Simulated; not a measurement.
# C2H5ClFGe (charge +1): what the fields show

The calculation's input:

```
crystal:
  periodic: [false, false, false]
  atoms:
    - {symbol: C, position_ang: [-0.023810, 0.294125, -1.953593]}
    - {symbol: C, position_ang: [0.857358, -0.624137, -1.105766]}
    - {symbol: Cl, position_ang: [-0.365588, -1.659496, -0.090768]}
    - {symbol: F, position_ang: [-1.922215, 1.187691, 0.286635]}
    - {symbol: Ge, position_ang: [-1.736492, 0.105075, -1.027292]}
    - {symbol: H, position_ang: [0.327627, 1.336677, -1.962177]}
    - {symbol: H, position_ang: [-0.130975, -0.060952, -2.989513]}
    - {symbol: H, position_ang: [-3.081001, -0.474777, -1.456196]}
    - {symbol: H, position_ang: [1.459906, -0.112255, -0.346984]}
    - {symbol: H, position_ang: [1.451439, -1.358581, -1.661966]}
basis:
  gaussian:
    orbitals: def2-TZVPD
total_charge: 1
hamiltonian:
  xc: {name: PBE0}
output:
  forces: true
  orbitals: {seedname: orbitals}
```

Command:

```sh
dft run input.yaml --threads 2 --pin off --max-ram 4350MiB --events-out events.jsonl --progress --plain --runs-dir runs
```

Geometry: B3LYP-D3(BJ)/def2-SVP.

These are results of isolated molecule in a Gaussian basis; Kohn-Sham density functional theory, functional PBE0, not measurements.

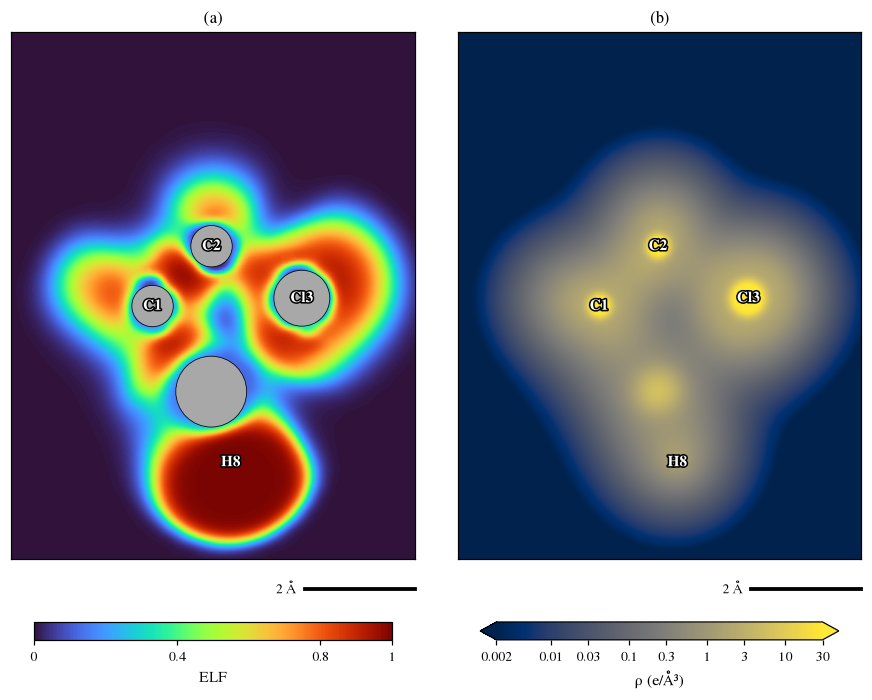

Figure 1. (a) electron localisation function; (b) total electron density on the plane of atoms C1, C2 and Cl3. Grey discs cover the atomic cores in the ELF map.

Q: What does the map show?

A: The section cuts through C, Cl and H sites. C–C (1.53 Å): ρ is about 1.7 e/Å³ halfway; the ELF peaks at about 0.95 between the atoms, as expected for a shared electron pair. C–Cl (1.90 Å): ρ is about 1.1 e/Å³ halfway; the ELF peaks at about 0.85 between the atoms; localised, covalent bonding. The ELF also peaks beside Cl3, away from the bonds: lone-pair regions.

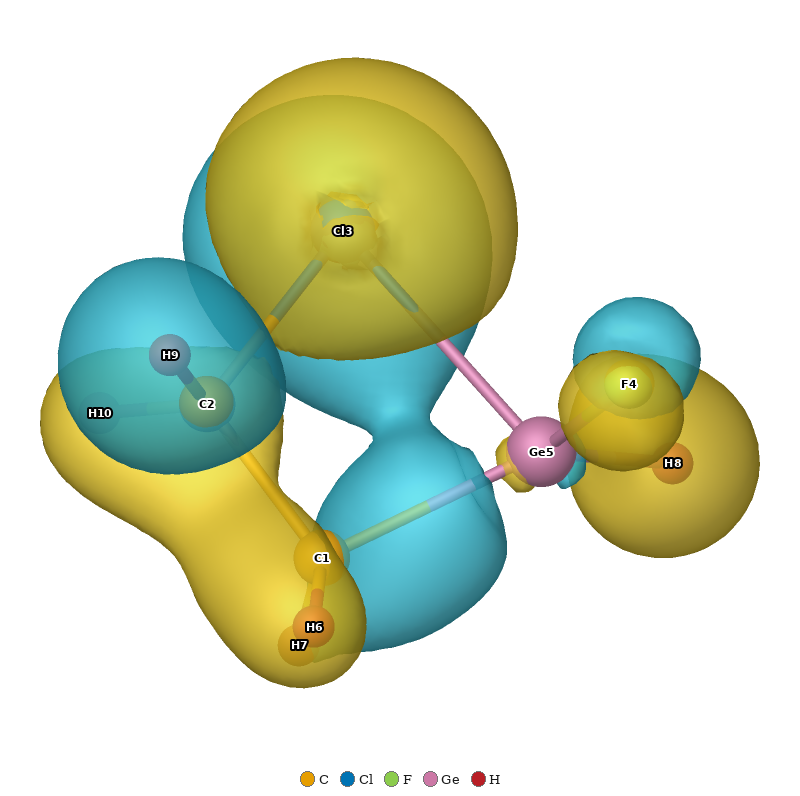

Figure 2. The HOMO−1 at ±0.08 Å⁻³ᐟ² (yellow and cyan are the two phases), seen across its widest extent.

Q: Where does this orbital lie, and at what energy?

A: Its weight (Hirshfeld) is mainly on Cl3 (about 60 %), C2 (about 10 %), Ge5 (about 5 %) and H9 (about 5 %). Its energy is −14.92 eV.

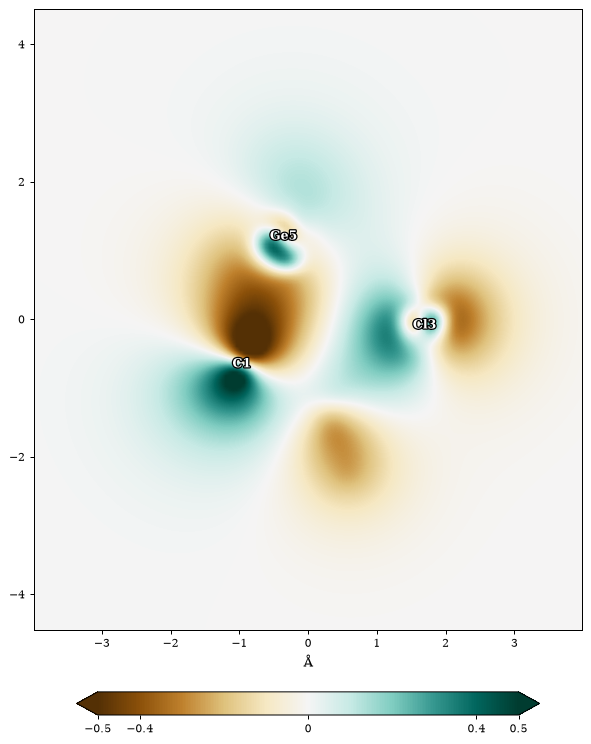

Figure 3. The HOMO on the plane of atoms C1, Ge5 and Cl3 (values in Å⁻³ᐟ²; the overall sign is arbitrary).

Q: Where does this orbital lie, and at what energy?

A: Its weight (Hirshfeld) is mainly on C1 (about 25 %), Cl3 (about 20 %), Ge5 (about 20 %), F4 (about 10 %) and C2 (about 5 %). Its energy is −14.74 eV.

Cost: the run behind this (10 atoms in its input) took 38 s of wall time on 2 threads of Intel Xeon at 2.5 GHz (Skylake/Cascade Lake). The host was shared, so the time is rough. The program was a development build.
